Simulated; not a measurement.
# The stack of 1T-ZrS2 under 1T-CoBrI, shifted by two thirds of the diagonal between two gates, part 2 of 3

Aim: screening and gap of the neutral stack of 1T-ZrS2 under 1T-CoBrI, shifted by two thirds of the diagonal between oppositely charged gates.

Plane-wave DFT, PBE-D3(BJ), built-in PAW.

So far. Step 2 (Relaxation): The lattice constant a goes from 3.680 to 3.664 Å.

### Step 3. Gated layer, displacement field 0

The slab is cut off from its images along the normal. Two sheets of opposite charge stand for the gates, so the stack stays neutral in a displacement field; barriers ahead of the sheets keep electrons from leaking to them. The uncharged case sets the zero.

The cell differs from the one that the last finished run ended in (c 48.963 → 48.383 Å).

The input, input.yaml:

```yaml
crystal:
  lattice:
    - [3.6644916272, 0.0, 0.0]
    - [-1.8322458136, 3.1735428411, 0.0]
    - [0.0, 0.0, 48.3827689365]
  atoms:
    - { symbol: S, position: [0.6666666667, 0.3333333333, 0.4030360483] }
    - { symbol: Zr, position: [0.0, 0.0, 0.432967654], spin: 0.01 }
    - { symbol: S, position: [0.3333333333, 0.6666666667, 0.4631042721] }
    - { symbol: I, position: [0.3333333333, 0.6666666667, 0.5382882854], spin: -0.01 }
    - { symbol: Co, position: [0.6666666667, 0.3333333333, 0.5690089054], spin: 0.9 }
    - { symbol: Br, position: [0.0, 0.0, 0.5969639517], spin: 0.03 }
  periodic: [true, true, false]
  symmetry: { detect: true }
magnetization:
  spin_polarized: true
kpoints:
  mp_grid: { grid: [24, 24, 1] }
  band_path:
    path: [[0, 0, 0], [0.5, 0, 0], [0.33333333, 0.33333333, 0], [0, 0, 0]]
    npoints: 16
hamiltonian:
  xc: pbe
  dispersion: d3bj
scf:
  occupations: { method: fermi_dirac, width: 0.02585 }
  convergence: { dr2_threshold: 1.0e-10 }
output:
  forces: true
  eigenvalues: true
  dos: { projected: true, e_range: [-3, 3], de: 0.01 }
  write_potential: true
  write_density: true
  volumetric_format: npy
  elf: true
external_charges:
  - { charge: 0, barrier: 10, axis: 3, height: 33.383, sigma: 0.25 }
  - { charge: 0, barrier: 10, axis: 3, height: 15.0, sigma: 0.25 }
```

The run is started by

```
$ dft run input.yaml --threads 4 --pin off --max-ram 12288MiB --backend cpu --events-out ev --progress --plain --runs-dir out
```

Numbers of over 12 decimals in the logs are rounded to 6 here.

The log of the run:

```text
[...]
Crystal: 6 atoms, lattice volume = 562.664 Å³
Basis set: ecut = 420 eV, 10961 PW (Γ), exchange–correlation on 50×50×648 points (8 copies of the dense FFT grid, shifted against one another)
Bands: 40, of which v1, the nominal top of the filled ones, is band 33 counted from 1 (32 counted from 0)
Symmetry: 6 space group operations
[...]
k-points: 61 of 576 (time reversal used)
[...]
Starting moments: Σ|m| = 0.95 μB on 4 of 6 sites
[...]
SCF iter   1: F=—  HF=-21415.448803 eV  |F-HF|=—  |Δ(HF+E_count)|=         —  Δρ=1.14e-2 (↑1.14e-2 ↓1.12e-2)  dr2=1.88e1  dr2_m=4.79e-2  M=0.988 μB ∫|m|=1.054 μB  β_m=0.30  ethr=3.10e-3  ⟨swp⟩=19.2  Hψ=39697  notcnv=0
[...]
SCF iter  17: F=-21416.812305 eV  HF=-21416.812305 eV  |F-HF|=2.71e-9  |Δ(HF+E_count)|=   2.03e-9  Δρ=3.25e-8 (↑3.25e-8 ↓1.65e-8)  dr2=1.06e-11  dr2_m=8.31e-13  M=0.997 μB ∫|m|=1.104 μB  ethr=1.00e-12  ⟨swp⟩=24.6  Hψ=41187  notcnv=0
SCF 1 converged in 17 iterations: F = -21416.812305 eV  dr2 = 1.06e-11
[...]
NSCF: frozen V_eff on 49 k-points
SCF converged after 17 iterations
Magnetization: 0.9969 μB (32.9984 up, 32.0016 down)
Absolute magnetization: 1.1047 μB (∫|ρ↑−ρ↓|, with the PAW one-centre terms)
[...]
Per-site moments (μB) at R_I (Å): [(0.00234199, 1.057592), (0.016746, 1.057592), (-0.00137948, 1.059908), (-0.011083, 1.066566), (0.897705, 1.035822), (0.026484, 1.035822)]
Free energy (F): -21416.812305 eV
[...]
Internal energy: -21416.805238 eV  (E = F + TS)
E sigma→0 (E₀):  -21416.808771 eV
Entropy (-TS):   -0.007067 eV (-1.178 meV/atom)
Fermi energy:    -5.224754 eV
[...]
--- Forces (eV/Å), atoms and charges each counted from 1 ---
  atom   1  S      0.00000000     0.00000000    -0.00047199
  atom   2  Zr     0.00000000     0.00000000     0.00289791
  atom   3  S      0.00000000    -0.00000000    -0.00027932
  atom   4  I      0.00000000    -0.00000000    -0.00668794
  atom   5  Co     0.00000000    -0.00000000     0.01182853
  atom   6  Br     0.00000000     0.00000000    -0.00741470
  external charge   1     0.00000000     0.00000000     0.00030056
  external charge   2     0.00000000     0.00000000    -0.00017544
  max |Σ_I F_I| component, the external charges' with the atoms': 2.39e-6 eV/Å
--- Band table (eV; the first three rows and the last of 122) ---
  k-point 0 ↑: bands = [... 29 lower, -6.3421, -6.3421, -6.3258, -4.6306, -4.6306, -4.5957, -4.5957, -3.7151, ... 3 higher]
  k-point 1 ↑: bands = [... 29 lower, -6.4733, -6.3978, -6.2656, -4.6892, -4.6206, -4.5987, -4.5588, -3.6895, ... 3 higher]
  k-point 2 ↑: bands = [... 29 lower, -6.5448, -6.4092, -6.1696, -4.9170, -4.6778, -4.5608, -4.3834, -3.6118, ... 3 higher]
  k-point 60 ↓: bands = [... 29 lower, -6.0159, -5.7336, -5.6501, -4.5035, -4.1072, -3.8753, -3.1330, -3.1268, ... 3 higher]
```

Elapsed: 3.8 min, on 4 threads of Arm Neoverse V1, shared host; peak memory 2.4 GiB; 14 min of CPU time.

The column dr2 measures how far the density is from self-consistency, as an energy; F and HF (Harris–Foulkes) agree once it is small.

This step gave:

```
energy at zero smearing                                                             : -21416.8088 eV
total moment                                                                        : 0.9969 μB
site moments                                                                        : 0.002342, 0.01675, -0.001379, -0.01108, 0.8977, 0.02648 μB
potential beyond the upper barrier and gate, less the barrier, from the Fermi level : 5.094 eV
```

Running mean over a fixed 2.5 Å (it still follows the layers) of the planar mean; beyond a gate it holds the 10 eV model barrier. The electron's electrostatic potential energy less the Fermi level by z:

| z (Å) | electron's electrostatic potential energy less the Fermi level (eV) |
| --- | --- |
| 5.0 | 15.4 |
| 7.5 | 15.4 |
| 10.0 | 15.4 |
| 12.5 | 15.4 |
| 15.0 | 10.4 |
| 17.5 | 4.86 |
| 20.0 | -7.58 |
| 22.5 | -3.59 |
| 25.0 | 0.348 |
| 27.5 | -6.90 |
| 30.0 | 0.222 |
| 32.5 | 6.64 |
| 35.0 | 15.1 |
| 37.5 | 15.1 |
| 40.0 | 15.1 |
| 42.5 | 15.1 |

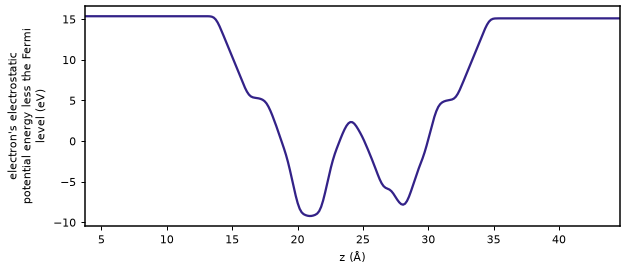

Electron's electrostatic potential energy less the Fermi level against z.

The density of states has structure finer than the step of the table below, so its rows give means over 0.25 eV, whole bins alone (the curve runs from -3 to 2 eV). Peaks (eV: height): total -0.940: 14.3, -0.850: 12.1, -0.820: 13.2, -0.510: 17.8, -0.450: 15.0, -0.380: 11.1, 1.250: 10.7; up -1.460: 5.44, -1.250: 7.14, -1.100: 7.65, -0.940: 11.6, -0.890: 7.48, -0.820: 10.4, 0.070: 5.32; down -0.850: 8.05, -0.790: 5.83, -0.510: 17.8, -0.450: 13.7, -0.380: 9.91, 0.720: 7.34, 1.250: 10.1.

Density of states against energy, zero at the Fermi level; means over each step; values in states/eV a cell:

| energy (eV) | total | up | down |
| --- | --- | --- | --- |
| -2.75 | 4.79 | 1.98 | 2.81 |
| -2.50 | 4.57 | 2.19 | 2.38 |
| -2.25 | 5.77 | 2.75 | 3.01 |
| -2.00 | 3.60 | 1.72 | 1.88 |
| -1.75 | 2.27 | 1.11 | 1.16 |
| -1.50 | 4.42 | 2.94 | 1.48 |
| -1.25 | 3.16 | 2.99 | 0.173 |
| -1.00 | 7.95 | 6.09 | 1.85 |
| -0.75 | 4.16 | 1.63 | 2.53 |
| -0.50 | 8.20 | 0.679 | 7.52 |
| -0.25 | 2.38 | 2.09 | 0.297 |
| 0.00 | 3.21 | 3.09 | 0.128 |
| 0.25 | 3.25 | 2.58 | 0.673 |
| 0.50 | 2.20 | 1.35 | 0.854 |
| 0.75 | 4.82 | 1.36 | 3.46 |
| 1.00 | 4.11 | 1.02 | 3.09 |
| 1.25 | 5.10 | 0.737 | 4.36 |
| 1.50 | 1.50 | 0.700 | 0.796 |
| 1.75 | 2.07 | 1.04 | 1.03 |

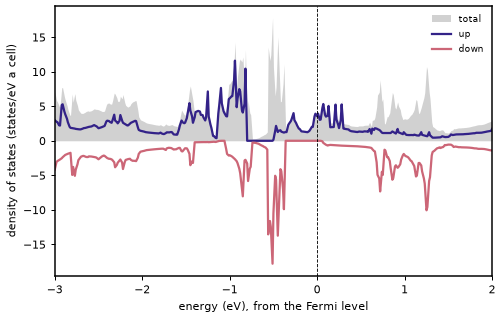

Density of states, plotted against energy. Down spins are drawn negative.

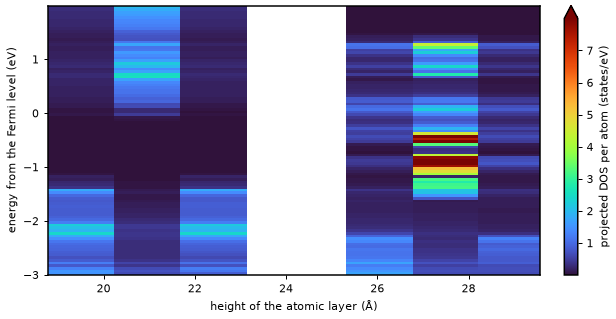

Projected DOS per atom over height of the atomic layer and energy from the Fermi level. Layers: S Zr S I Co Br from below.

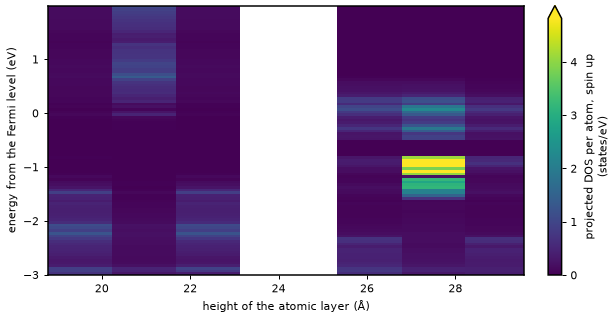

Projected DOS per atom, spin up over height of the atomic layer and energy from the Fermi level. Layers: S Zr S I Co Br from below.

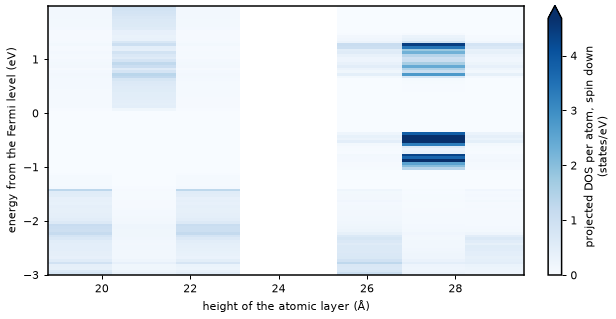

Projected DOS per atom, spin down over height of the atomic layer and energy from the Fermi level. Layers: S Zr S I Co Br from below.

Deep bands are left out, so band numbers here count from the lowest band kept and differ from the log's. Electronic bands along the path, in eV, zero at the Fermi level; # counts the bands kept:

| point | up #16 | up #17 | up #18 | up #19 | down #14 | down #15 | down #16 | down #17 |
| --- | --- | --- | --- | --- | --- | --- | --- | --- |
| Γ | 0.59 | 0.59 | 0.63 | 0.63 | -0.92 | -0.67 | 0.62 | 0.62 |
| M | -0.04 | 0.26 | 0.28 | 2.32 | -0.56 | -0.53 | 0.06 | 1.26 |
| K | -0.50 | -0.03 | 1.32 | 2.07 | -0.51 | -0.43 | 0.72 | 1.12 |
| Γ | 0.59 | 0.59 | 0.63 | 0.63 | -0.92 | -0.67 | 0.62 | 0.62 |

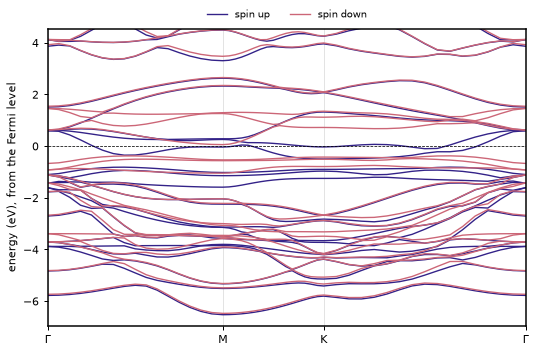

Electronic bands along the path; the two colours are the two spins.

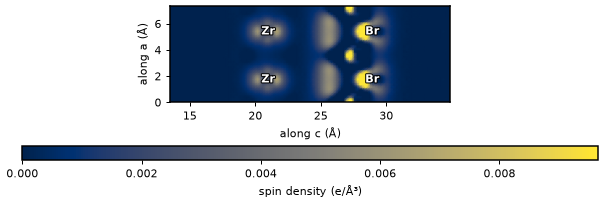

Spin density in the ca plane at fractional y = 0.000, with atoms of Zr and Br within 0.2 Å of it. The map starts off the cell's origin, so that atoms lie inside it. The far vacuum is left out of the map.

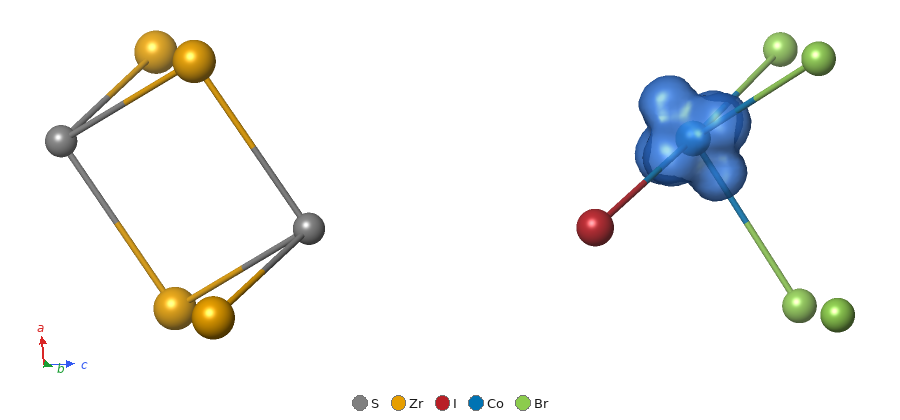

Surface of spin density = 0.11 e/Å³, which holds about 70 % of the integral of its size. Bonds to atoms that aren't drawn are left out.

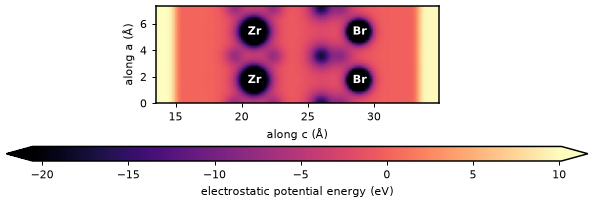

Electrostatic potential energy in the ca plane at fractional y = 0.000, with atoms of Zr and Br within 0.2 Å of it. With pseudopotentials it is smooth inside the atoms' cores, unlike the true potential. The map starts off the cell's origin, so that atoms lie inside it. The far vacuum is left out of the map.

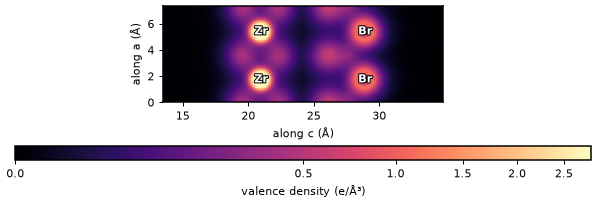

Valence density in the ca plane at fractional y = 0.000, with atoms of Zr and Br within 0.2 Å of it. It is the smooth field of the valence electrons, not physical close to the nuclei. The map starts off the cell's origin, so that atoms lie inside it. The colour scale is stretched toward low values. The far vacuum is left out of the map.

There is no gap.

### Step 4. Gated layer, displacement field 0.905 V/nm

input.yaml, as its differences from that of step 3:

```diff
@@ -30,3 +30,2 @@
   eigenvalues: true
-  dos: { projected: true, e_range: [-3, 3], de: 0.01 }
   write_potential: true
@@ -34,5 +33,6 @@
   volumetric_format: npy
-  elf: true
 external_charges:
   - { charge: 0, barrier: 10, axis: 3, height: 33.383, sigma: 0.25 }
+  - { charge: -0.005815, axis: 3, height: 34.883, sigma: 0.5 }
   - { charge: 0, barrier: 10, axis: 3, height: 15.0, sigma: 0.25 }
+  - { charge: 0.005815, axis: 3, height: 13.5, sigma: 0.5 }
```

The log of the run:

```text
[...]
Crystal: 6 atoms, lattice volume = 562.664 Å³
Basis set: ecut = 420 eV, 10961 PW (Γ), exchange–correlation on 50×50×648 points (8 copies of the dense FFT grid, shifted against one another)
Bands: 40, of which v1, the nominal top of the filled ones, is band 33 counted from 1 (32 counted from 0)
Symmetry: 6 space group operations
[...]
k-points: 61 of 576 (time reversal used)
[...]
Starting moments: Σ|m| = 0.95 μB on 4 of 6 sites
[...]
SCF iter   1: F=—  HF=-21415.450382 eV  |F-HF|=—  |Δ(HF+E_count)|=         —  Δρ=1.14e-2 (↑1.14e-2 ↓1.12e-2)  dr2=1.86e1  dr2_m=4.69e-2  M=0.985 μB ∫|m|=1.052 μB  β_m=0.30  ethr=3.10e-3  ⟨swp⟩=19.1  Hψ=39566  notcnv=0
[...]
SCF iter  16: F=-21416.811287 eV  HF=-21416.811287 eV  |F-HF|=5.27e-9  |Δ(HF+E_count)|=   2.72e-9  Δρ=5.06e-8 (↑5.06e-8 ↓2.68e-8)  dr2=2.93e-11  dr2_m=1.87e-12  M=0.995 μB ∫|m|=1.103 μB  ethr=1.00e-12  ⟨swp⟩=26.5  Hψ=42982  notcnv=0
SCF 1 converged in 16 iterations: F = -21416.811287 eV  dr2 = 2.93e-11
[...]
SCF converged after 16 iterations
Magnetization: 0.9954 μB (32.9977 up, 32.0023 down)
Absolute magnetization: 1.1036 μB (∫|ρ↑−ρ↓|, with the PAW one-centre terms)
[...]
Per-site moments (μB) at R_I (Å): [(0.00254259, 1.057592), (0.018527, 1.057592), (-0.00134909, 1.059908), (-0.011289, 1.066566), (0.893135, 1.035822), (0.026201, 1.035822)]
Free energy (F): -21416.811287 eV
[...]
Internal energy: -21416.804285 eV  (E = F + TS)
E sigma→0 (E₀):  -21416.807786 eV
Entropy (-TS):   -0.007002 eV (-1.167 meV/atom)
Fermi energy:    -5.218290 eV
[...]
--- Forces (eV/Å), atoms and charges each counted from 1 ---
  atom   1  S      0.00000000     0.00000000    -0.01759341
  atom   2  Zr     0.00000000     0.00000000     0.02331448
  atom   3  S      0.00000000    -0.00000000    -0.00271453
  atom   4  I      0.00000000     0.00000000    -0.00518353
  atom   5  Co     0.00000000    -0.00000000     0.01888857
  atom   6  Br    -0.00000000     0.00000000    -0.01678604
  external charge   1     0.00000000     0.00000000     0.00026848
  external charge   2     0.00000000     0.00000000    -0.00026309
  external charge   3     0.00000000     0.00000000    -0.00019561
  external charge   4     0.00000000     0.00000000     0.00026305
  max |Σ_I F_I| component, the external charges' with the atoms': 1.62e-6 eV/Å
--- Band table (eV; the first three rows and the last of 122) ---
  k-point 0 ↑: bands = [... 29 lower, -6.3484, -6.3484, -6.3195, -4.6346, -4.6346, -4.5895, -4.5895, -3.7236, ... 3 higher]
  k-point 1 ↑: bands = [... 29 lower, -6.4796, -6.4039, -6.2588, -4.6826, -4.6143, -4.6031, -4.5630, -3.6981, ... 3 higher]
  k-point 2 ↑: bands = [... 29 lower, -6.5509, -6.4019, -6.1624, -4.9100, -4.6710, -4.5657, -4.3880, -3.6204, ... 3 higher]
  k-point 60 ↓: bands = [... 29 lower, -6.0127, -5.7308, -5.6468, -4.5021, -4.1044, -3.8771, -3.1374, -3.1298, ... 3 higher]
```

The job ended after 3.5 min (4 threads; peak memory 2.4 GiB).

Numbers from this step:

```yaml
energy_at_zero_smearing: -21416.8078 eV
total_moment: 0.9954 μB
site_moments: 0.002543, 0.01853, -0.001349, -0.01129, 0.8931, 0.02620 μB
potential_beyond_the_upper_barrier_and_gate_less_the_barrier_from_the_fermi_level: 5.550 eV
```

Deep bands are left out, so band numbers here count from the lowest band kept and differ from the log's. Electronic bands along the path, in eV, zero at the Fermi level; # counts the bands kept:

| point | up #16 | up #17 | up #18 | up #19 | down #14 | down #15 | down #16 | down #17 |
| --- | --- | --- | --- | --- | --- | --- | --- | --- |
| Γ | 0.58 | 0.58 | 0.63 | 0.63 | -0.93 | -0.67 | 0.61 | 0.61 |
| M | -0.05 | 0.26 | 0.29 | 2.31 | -0.57 | -0.54 | 0.05 | 1.26 |
| K | -0.50 | -0.03 | 1.31 | 2.06 | -0.51 | -0.43 | 0.72 | 1.11 |
| Γ | 0.58 | 0.58 | 0.63 | 0.63 | -0.93 | -0.67 | 0.61 | 0.61 |

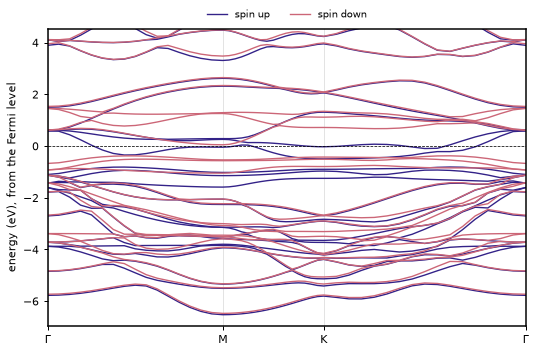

Electronic bands along the path; the two colours are the two spins.

There is no gap.

Of the bands kept, 2 cross the Fermi level on this path, both spins counted.

### Step 5. Gated layer, displacement field 1.81 V/nm

input.yaml, as its differences from that of step 4:

```diff
@@ -35,4 +35,4 @@
   - { charge: 0, barrier: 10, axis: 3, height: 33.383, sigma: 0.25 }
-  - { charge: -0.005815, axis: 3, height: 34.883, sigma: 0.5 }
+  - { charge: -0.011629, axis: 3, height: 34.883, sigma: 0.5 }
   - { charge: 0, barrier: 10, axis: 3, height: 15.0, sigma: 0.25 }
-  - { charge: 0.005815, axis: 3, height: 13.5, sigma: 0.5 }
+  - { charge: 0.011629, axis: 3, height: 13.5, sigma: 0.5 }
```

The log of the run:

```text
[...]
Crystal: 6 atoms, lattice volume = 562.664 Å³
Basis set: ecut = 420 eV, 10961 PW (Γ), exchange–correlation on 50×50×648 points (8 copies of the dense FFT grid, shifted against one another)
Bands: 40, of which v1, the nominal top of the filled ones, is band 33 counted from 1 (32 counted from 0)
Symmetry: 6 space group operations
[...]
k-point 0 ↑: bands = [... 29 lower, -6.3551, -6.3551, -6.3145, -4.6390, -4.6390, -4.5844, -4.5844, -3.7324, ... 3 higher]
  k-point 1 ↑: bands = [... 29 lower, -6.4861, -6.4103, -6.2533, -4.6773, -4.6095, -4.6077, -4.5672, -3.7069, ... 3 higher]
  k-point 2 ↑: bands = [... 29 lower, -6.5574, -6.3960, -6.1565, -4.9042, -4.6655, -4.5707, -4.3928, -3.6293, ... 3 higher]
  k-point 60 ↓: bands = [... 29 lower, -6.0109, -5.7295, -5.6448, -4.5022, -4.1031, -3.8793, -3.1423, -3.1332, ... 3 higher]
[key lines of the parts left out:]
SCF converged after 17 iterations
Magnetization: 0.9935 μB (32.9967 up, 32.0033 down)
Free energy (F): -21416.805188 eV
Fermi energy:    -5.213123 eV
```

Elapsed: 3.5 min, on 4 threads; peak memory 2.4 GiB; 14 min of CPU time.

There is no gap.

### Step 6. Gated layer, displacement field 2.71 V/nm

input.yaml, as its differences from that of step 5:

```diff
@@ -35,4 +35,4 @@
   - { charge: 0, barrier: 10, axis: 3, height: 33.383, sigma: 0.25 }
-  - { charge: -0.011629, axis: 3, height: 34.883, sigma: 0.5 }
+  - { charge: -0.017444, axis: 3, height: 34.883, sigma: 0.5 }
   - { charge: 0, barrier: 10, axis: 3, height: 15.0, sigma: 0.25 }
-  - { charge: 0.011629, axis: 3, height: 13.5, sigma: 0.5 }
+  - { charge: 0.017444, axis: 3, height: 13.5, sigma: 0.5 }
```

The log of the run:

```text
[...]
Crystal: 6 atoms, lattice volume = 562.664 Å³
Basis set: ecut = 420 eV, 10961 PW (Γ), exchange–correlation on 50×50×648 points (8 copies of the dense FFT grid, shifted against one another)
Bands: 40, of which v1, the nominal top of the filled ones, is band 33 counted from 1 (32 counted from 0)
Symmetry: 6 space group operations
[...]
k-point 0 ↑: bands = [... 29 lower, -6.3621, -6.3621, -6.3107, -4.6438, -4.6438, -4.5804, -4.5804, -3.7415, ... 3 higher]
  k-point 1 ↑: bands = [... 29 lower, -6.4930, -6.4171, -6.2490, -4.6733, -4.6124, -4.6060, -4.5714, -3.7161, ... 3 higher]
  k-point 2 ↑: bands = [... 29 lower, -6.5643, -6.3913, -6.1518, -4.8997, -4.6613, -4.5759, -4.3979, -3.6386, ... 3 higher]
  k-point 60 ↓: bands = [... 29 lower, -6.0104, -5.7294, -5.6441, -4.5036, -4.1031, -3.8821, -3.1476, -3.1371, ... 3 higher]
[key lines of the parts left out:]
SCF converged after 16 iterations
Magnetization: 0.9910 μB (32.9955 up, 32.0045 down)
Free energy (F): -21416.794011 eV
Fermi energy:    -5.209155 eV
```

Run time: 3.5 min. Hardware: 4 threads; peak memory 2.4 GiB.

There is no gap.

[end of part 2 of 3]

[Logs are printed without paths, hosts, clocks, repeated set-up lines and the standing remarks that a program may print on its own settings, such as how far it seeks lower states.]

[Hosts, paths, dates, database ids (printed as entryN), source tags and the programs' standing remarks are cut or masked in the printed files.]

[Maps of the electrostatic potential energy from the program leave out the sawtooth potential of an applied field or a dipole correction, so their vacuum need not be flat; planar profiles and work functions include it.]
